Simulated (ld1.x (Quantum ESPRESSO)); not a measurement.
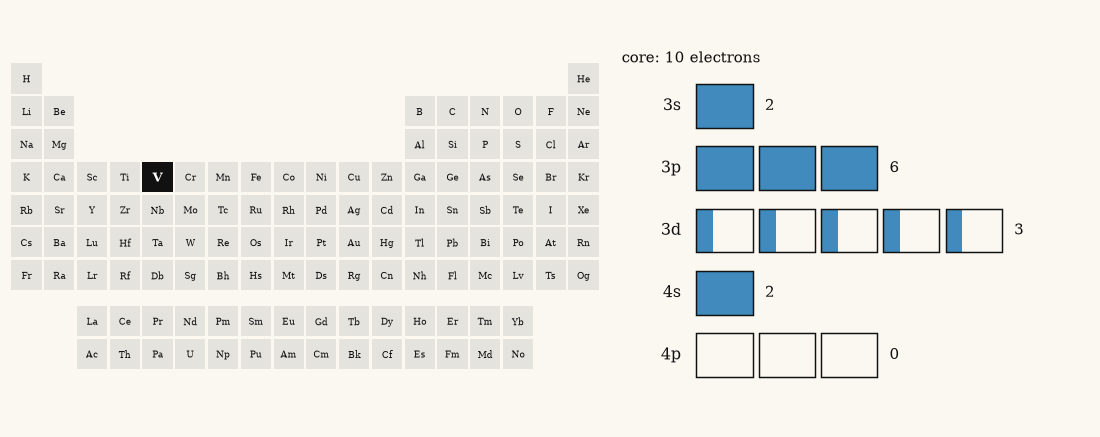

Left, the place of vanadium in the periodic table; right, the valence shells of the reference configuration: a box for each of the 2l + 1 orbitals, shaded by the share of the shell that is filled, with the electron count at the right.

**Pseudopotential generation for V (part 1 of 2)**

- system: vanadium (V, Z = 23), core [Ne], reference valence 3s2 3p6 3d3 4s2 4p0, valence charge 13.
- method: PAW potential, PBE, scalar-relativistic, made with ld1.x (Quantum ESPRESSO) 7.5

**The input**
```
 &input
   title='V', zed=23., rel=1, dft='PBE', iswitch=3,
   config='[Ar] 3d3 4s2 4p0',
   nld=3, rlderiv=2.15, eminld=-7.0, emaxld=5.0, deld=0.02
 /
 &inputp
   pseudotype=3, lpaw=.true., tm=.true., lloc=-1, rcloc=1.70,
   nlcc=.true., new_core_ps=.true., rcore=0.70,
   which_augfun='BESSEL', rmatch_augfun=1.20,
   file_pseudopw='V.UPF', file_wfcaegen='ae.wfc', file_wfcncgen='nc.wfc', file_beta='beta', file_chi='chi', file_wfcusgen='us.wfc'
 /
6
3S  1  0   2.00   0.00  1.25  1.50  0.0
4S  2  0   2.00   0.00  1.25  1.50  0.0
3P  2  1   6.00   0.00  1.40  1.50  0.0
4P  3  1   0.00   0.00  1.40  1.50  0.0
3D  3  2   3.00   0.00  1.55  1.95  0.0
3D  3  2   0.00   0.70  1.55  1.95  0.0
 &test
   configts(1)='3s2 3p6 3d3 4s2 4p0'
 /
```

**Input of the test run**
```
 &input
   title='V', zed=23., rel=1, dft='PBE', iswitch=2,
   config='[Ar] 3d3 4s2 4p0'
 /
 &test
   file_pseudo='V.UPF', nconf=8,
   configts(1)='3s2 3p6 3d3 4s2 4p0',
   configts(2)='3s2 3p6 3d3 4s1 4p0',
   configts(3)='3s2 3p6 3d3 4s0 4p0',
   configts(4)='3s2 3p6 3d2 4s0 4p0',
   configts(5)='3s2 3p6 3d3 4s1.5 4p0',
   configts(6)='3s2 3p6 3d4 4s0 4p0',
   configts(7)='3s2 3p5 3d3 4s2 4p0',
   configts(8)='3s2 3p6 3d4 4s1 4p0'
 /
```

Launched with:
```bash
ld1.x < V.in > V.out
```

**The program's output**
```
     Program LD1 v.7.5
     --------------------------- All-electron run ----------------------------

     V
     scalar relativistic calculation

     atomic number is 23.00
     dft =PBE   lsd =0 sic =0 latt =0  beta=0.20 tr2=1.0E-14
     Exchange-correlation= PBE
                           (   1   4   3   4   0   0   0)
     mesh =1181 r(mesh) = 100.93793 a.u. xmin = -7.00 dx = 0.01250
     1 Ry =  13.60569312 eV, c = 137.03599908

     n l     nl                  e(Ry)          e(Ha)          e(eV)
     1 0     1S 1( 2.00)      -394.2962      -197.1481     -5364.6728
     2 0     2S 1( 2.00)       -44.2933       -22.1466      -602.6404
     2 1     2P 1( 6.00)       -36.9815       -18.4907      -503.1587
     3 0     3S 1( 2.00)        -5.1622        -2.5811       -70.2352
     3 1     3P 1( 6.00)        -3.2370        -1.6185       -44.0412
     3 2     3D 1( 3.00)        -0.3796        -0.1898        -5.1645
     4 0     4S 1( 2.00)        -0.3456        -0.1728        -4.7020
     4 1     4P 1( 0.00)        -0.1061        -0.0531        -1.4439

     final scf error:  5.2E-15 reached in  29 iterations

     Etot =   -1898.012815 Ry,    -949.006408 Ha,  -25823.779905 eV

     Ekin =    1915.596250 Ry,     957.798125 Ha,   26063.014723 eV
     Encl =   -4517.437358 Ry,   -2258.718679 Ha,  -61462.866401 eV
     Eh   =     794.052679 Ry,     397.026339 Ha,   10803.637071 eV
     Exc  =     -90.224385 Ry,     -45.112193 Ha,   -1227.565299 eV

     normalization and overlap integrals

     s(1S/1S) =  1.000000  <r> =   0.0664  <r2> =    0.0059  r(max) =   0.0435
     s(2S/2S) =  1.000000  <r> =   0.3082  <r2> =    0.1123  r(max) =   0.2565
     s(2P/2P) =  1.000000  <r> =   0.2741  <r2> =    0.0926  r(max) =   0.2074
     s(3S/3S) =  1.000000  <r> =   0.9484  <r2> =    1.0380  r(max) =   0.8204
     s(3P/3P) =  1.000000  <r> =   1.0166  <r2> =    1.2187  r(max) =   0.8411
     s(3D/3D) =  1.000000  <r> =   1.4490  <r2> =    2.8547  r(max) =   0.8954
     s(4S/4S) =  1.000000  <r> =   3.3503  <r2> =   12.9900  r(max) =   2.7580
     s(4P/4P) =  1.000000  <r> =   4.7239  <r2> =   26.4989  r(max) =   3.6310

     ------------------------ End of All-electron run ------------------------

     --------------------- Generating PAW atomic setup --------------------

      Generating local potential from pseudized AE potential:
      Matching radius rcloc =   1.7000

      Local pseudo, rcloc= 1.715 Estimated cut-off energy=     8.41 Ry

      Computing core charge for nlcc:

       r > 0.71 : true rho core
      Core charge pseudized with two Bessel functions
      Integrated core pseudo-charge :   2.22
      Wfc-us  3S rcutus= 1.514  Estimated cut-off energy=    23.42 Ry
      Wfc-us  4S rcutus= 1.514  Estimated cut-off energy=    47.42 Ry
      Wfc-us  3P rcutus= 1.514  Estimated cut-off energy=    36.20 Ry
      Wfc-us  4P rcutus= 1.514  Estimated cut-off energy=    65.03 Ry
      Wfc-us  3D rcutus= 1.944  Estimated cut-off energy=    30.68 Ry
      Wfc-us  3D rcutus= 1.944  Estimated cut-off energy=    51.57 Ry

     Required augmentation: BESSEL   radius:    1.200000
     Suggested rho cutoff for augmentation:  67.96 Ry

     Estimated PAW energy = -213.416571 Ryd

     The PAW screened D coefficients
     1.57310     1.02649     0.00000     0.00000     0.00000     0.00000
     1.02649     0.29462     0.00000     0.00000     0.00000     0.00000
     0.00000     0.00000    -2.23823    -0.33957     0.00000     0.00000
     0.00000     0.00000    -0.33957    -0.13562     0.00000     0.00000
     0.00000     0.00000     0.00000     0.00000    -0.89828    -0.56847
     0.00000     0.00000     0.00000     0.00000    -0.56847    -0.68543

     The PAW descreened D coefficients (US)
    -0.80774    -0.54945     0.00000     0.00000     0.00000     0.00000
    -0.54945    -0.46893     0.00000     0.00000     0.00000     0.00000
     0.00000     0.00000    -0.61012    -0.48235     0.00000     0.00000
     0.00000     0.00000    -0.48235    -0.26981     0.00000     0.00000
     0.00000     0.00000     0.00000     0.00000     3.44972     1.55404
     0.00000     0.00000     0.00000     0.00000     1.55404     0.18208

     ------------------- End of pseudopotential generation -------------------

     --------------------------- All-electron run ----------------------------

     V
     scalar relativistic calculation

     atomic number is 23.00
     dft = SLA  PW   PBX  PBC   lsd =0 sic =0 latt =0  beta=0.20 tr2=1.0E-14
     Exchange-correlation=  SLA  PW   PBX  PBC
                           (   1   4   3   4   0   0   0)
     mesh =1181 r(mesh) = 100.93793 a.u. xmin = -7.00 dx = 0.01250
     1 Ry =  13.60569312 eV, c = 137.03599908

     n l     nl                  e(Ry)          e(Ha)          e(eV)
     1 0     1S 1( 2.00)      -394.2962      -197.1481     -5364.6728
     2 0     2S 1( 2.00)       -44.2933       -22.1466      -602.6404
     2 1     2P 1( 6.00)       -36.9815       -18.4907      -503.1587
     3 0     3S 1( 2.00)        -5.1622        -2.5811       -70.2352
     3 1     3P 1( 6.00)        -3.2370        -1.6185       -44.0412
     3 2     3D 1( 3.00)        -0.3796        -0.1898        -5.1645
     4 0     4S 1( 2.00)        -0.3456        -0.1728        -4.7020
     4 1     4P 1( 0.00)        -0.1061        -0.0531        -1.4439

     final scf error:  5.2E-15 reached in  29 iterations

     Etot =   -1898.012815 Ry,    -949.006408 Ha,  -25823.779905 eV

     Ekin =    1915.596250 Ry,     957.798125 Ha,   26063.014723 eV
     Encl =   -4517.437358 Ry,   -2258.718679 Ha,  -61462.866401 eV
     Eh   =     794.052679 Ry,     397.026339 Ha,   10803.637071 eV
     Exc  =     -90.224385 Ry,     -45.112193 Ha,   -1227.565299 eV

     normalization and overlap integrals

     s(1S/1S) =  1.000000  <r> =   0.0664  <r2> =    0.0059  r(max) =   0.0435
     s(2S/2S) =  1.000000  <r> =   0.3082  <r2> =    0.1123  r(max) =   0.2565
     s(2P/2P) =  1.000000  <r> =   0.2741  <r2> =    0.0926  r(max) =   0.2074
     s(3S/3S) =  1.000000  <r> =   0.9484  <r2> =    1.0380  r(max) =   0.8204
     s(3P/3P) =  1.000000  <r> =   1.0166  <r2> =    1.2187  r(max) =   0.8411
     s(3D/3D) =  1.000000  <r> =   1.4490  <r2> =    2.8547  r(max) =   0.8954
     s(4S/4S) =  1.000000  <r> =   3.3503  <r2> =   12.9900  r(max) =   2.7580
     s(4P/4P) =  1.000000  <r> =   4.7239  <r2> =   26.4989  r(max) =   3.6310

     ------------------------ End of All-electron run ------------------------

     Computing logarithmic derivative in   2.16144
     Computing logarithmic derivative in   2.16144
     Computing the partial wave expansion
     R is outside the sphere for l=    0 j= 0.00
     R is outside the sphere for l=    0 j= 0.00
     R is outside the sphere for l=    1 j= 0.00
     R is outside the sphere for l=    1 j= 0.00
     R is outside the sphere for l=    2 j= 0.00
     R is outside the sphere for l=    2 j= 0.00

     ---------------------- Testing the pseudopotential ----------------------

     V
     scalar relativistic calculation

     atomic number is 23.00   valence charge is 13.00
     dft = SLA  PW   PBX  PBC   lsd =0 sic =0 latt =0  beta=0.20 tr2=1.0E-14
     mesh =1181 r(mesh) = 100.93793 xmin = -7.00 dx = 0.01250

     n l     nl             e AE (Ry)        e PS (Ry)    De AE-PS (Ry)
     1 0     3S   1( 2.00)       -5.16220       -5.16226        0.00007
     2 1     3P   1( 6.00)       -3.23697       -3.23699        0.00003
     3 2     3D   1( 3.00)       -0.37958       -0.37964        0.00006
     2 0     4S   1( 2.00)       -0.34559       -0.34559        0.00001
     3 1     4P   1( 0.00)       -0.10613       -0.10612       -0.00001

     eps = 3.1E-15  iter = 15

     Etot =   -1898.012815 Ry,    -949.006408 Ha,  -25823.779905 eV
     Etotps =  -213.416547 Ry,    -106.708274 Ha,   -2903.680046 eV

     Ekin =     166.308382 Ry,      83.154191 Ha,    2262.740808 eV
     Encl =    -405.956470 Ry,    -202.978235 Ha,   -5523.319156 eV
     Ehrt =     116.456094 Ry,      58.228047 Ha,    1584.465879 eV
     Ecxc =     -90.224553 Ry,     -45.112276 Ha,   -1227.567578 eV
     (Ecc =      -5.334808 Ry,      -2.667404 Ha,     -72.583762 eV)

     ---------------------- End of pseudopotential test ----------------------
```

**Output of the test run (extracts)**
```
     ---------------------- Testing the pseudopotential ----------------------

     V
     scalar relativistic calculation

     atomic number is 23.00   valence charge is 13.00
     dft =SLA  PW   PBX  PBC   lsd =0 sic =0 latt =0  beta=0.20 tr2=1.0E-14
     mesh =1181 r(mesh) = 100.93793 xmin = -7.00 dx = 0.01250

     n l     nl             e AE (Ry)        e PS (Ry)    De AE-PS (Ry)
     1 0     3S   1( 2.00)       -5.16220       -5.16226        0.00007
     2 1     3P   1( 6.00)       -3.23697       -3.23699        0.00003
     3 2     3D   1( 3.00)       -0.37958       -0.37964        0.00006
     2 0     4S   1( 2.00)       -0.34559       -0.34559        0.00001
     3 1     4P   1( 0.00)       -0.10613       -0.10612       -0.00001

     eps = 3.1E-15  iter = 15

     Etot =   -1898.012815 Ry,    -949.006408 Ha,  -25823.779905 eV
     Etotps =  -213.416547 Ry,    -106.708274 Ha,   -2903.680046 eV

     Ekin =     166.308382 Ry,      83.154191 Ha,    2262.740809 eV
     Encl =    -405.956470 Ry,    -202.978235 Ha,   -5523.319157 eV
     Ehrt =     116.456094 Ry,      58.228047 Ha,    1584.465879 eV
     Ecxc =     -90.224553 Ry,     -45.112276 Ha,   -1227.567578 eV
     (Ecc =      -5.334808 Ry,      -2.667404 Ha,     -72.583762 eV)

     ---------------------- End of pseudopotential test ----------------------

     ---------------------- Testing the pseudopotential ----------------------

     V
     scalar relativistic calculation

     atomic number is 23.00   valence charge is 13.00
     dft =SLA  PW   PBX  PBC   lsd =0 sic =0 latt =0  beta=0.20 tr2=1.0E-14
     mesh =1181 r(mesh) = 100.93793 xmin = -7.00 dx = 0.01250

     n l     nl             e AE (Ry)        e PS (Ry)    De AE-PS (Ry)
     1 0     3S   1( 2.00)       -5.72074       -5.72047       -0.00026
     2 1     3P   1( 6.00)       -3.79624       -3.79598       -0.00026
     3 2     3D   1( 3.00)       -0.92848       -0.92828       -0.00020
     2 0     4S   1( 1.00)       -0.80115       -0.80116        0.00001
     3 1     4P   1( 0.00)       -0.50232       -0.50230       -0.00002

     eps = 7.5E-15  iter =  8

     Etot =   -1897.444328 Ry,    -948.722164 Ha,  -25816.045246 eV
     Etotps =  -212.848006 Ry,    -106.424003 Ha,   -2895.944656 eV
     dEtot_ae =       0.568487 Ry
     dEtot_ps =       0.568541 Ry,   Delta E=      -0.000054 Ry

     Ekin =     165.736594 Ry,      82.868297 Ha,    2254.961244 eV
     Encl =    -398.252213 Ry,    -199.126107 Ha,   -5418.497400 eV
     Ehrt =     109.559374 Ry,      54.779687 Ha,    1490.631215 eV
     Ecxc =     -89.891761 Ry,     -44.945881 Ha,   -1223.039715 eV
     (Ecc =      -5.334808 Ry,      -2.667404 Ha,     -72.583762 eV)

     ---------------------- End of pseudopotential test ----------------------

     ---------------------- Testing the pseudopotential ----------------------

     V
     scalar relativistic calculation

     atomic number is 23.00   valence charge is 13.00
     dft =SLA  PW   PBX  PBC   lsd =0 sic =0 latt =0  beta=0.20 tr2=1.0E-14
     mesh =1181 r(mesh) = 100.93793 xmin = -7.00 dx = 0.01250

     n l     nl             e AE (Ry)        e PS (Ry)    De AE-PS (Ry)
     1 0     3S   1( 2.00)       -6.37798       -6.37795       -0.00004
     2 1     3P   1( 6.00)       -4.45281       -4.45257       -0.00025
     3 2     3D   1( 3.00)       -1.56677       -1.56693        0.00016
     2 0     4S   1( 0.00)       -1.30829       -1.30857        0.00028
     3 1     4P   1( 0.00)       -0.95286       -0.95286        0.00001

     eps = 6.4E-15  iter = 17

     Etot =   -1896.393595 Ry,    -948.196797 Ha,  -25801.749288 eV
     Etotps =  -211.797094 Ry,    -105.898547 Ha,   -2881.646268 eV
     dEtot_ae =       1.619221 Ry
     dEtot_ps =       1.619453 Ry,   Delta E=      -0.000232 Ry

     Ekin =     164.800231 Ry,      82.400115 Ha,    2242.221365 eV
     Encl =    -389.096376 Ry,    -194.548188 Ha,   -5293.925890 eV
     Ehrt =     102.042195 Ry,      51.021098 Ha,    1388.354797 eV
     Ecxc =     -89.543144 Ry,     -44.771572 Ha,   -1218.296539 eV
     (Ecc =      -5.334808 Ry,      -2.667404 Ha,     -72.583762 eV)

     ---------------------- End of pseudopotential test ----------------------

     ---------------------- Testing the pseudopotential ----------------------

     V
     scalar relativistic calculation

     atomic number is 23.00   valence charge is 13.00
     dft =SLA  PW   PBX  PBC   lsd =0 sic =0 latt =0  beta=0.20 tr2=1.0E-14
     mesh =1181 r(mesh) = 100.93793 xmin = -7.00 dx = 0.01250

     n l     nl             e AE (Ry)        e PS (Ry)    De AE-PS (Ry)
     1 0     3S   1( 2.00)       -7.62866       -7.62937        0.00071
     2 1     3P   1( 6.00)       -5.68090       -5.68101        0.00011
     3 2     3D   1( 2.00)       -2.71620       -2.71735        0.00115
     2 0     4S   1( 0.00)       -2.04038       -2.04328        0.00291
     3 1     4P   1( 0.00)       -1.60409       -1.60445        0.00035

     eps = 6.1E-15  iter = 14

     Etot =   -1894.269646 Ry,    -947.134823 Ha,  -25772.851498 eV
     Etotps =  -209.672518 Ry,    -104.836259 Ha,   -2852.739930 eV
     dEtot_ae =       3.743169 Ry
     dEtot_ps =       3.744029 Ry,   Delta E=      -0.000861 Ry

     Ekin =     163.352940 Ry,      81.676470 Ha,    2222.529977 eV
     Encl =    -373.514613 Ry,    -186.757306 Ha,   -5081.925201 eV
     Ehrt =      88.991136 Ry,      44.495568 Ha,    1210.786093 eV
     Ecxc =     -88.501981 Ry,     -44.250991 Ha,   -1204.130799 eV
     (Ecc =      -5.334808 Ry,      -2.667404 Ha,     -72.583762 eV)

     ---------------------- End of pseudopotential test ----------------------
```

(Continued in part 2.) Outcome of the run: generated, but the overlap operator is not positive, so unusable.

The run behind this took 4.2 s (wall time) on one thread (processor not recorded).
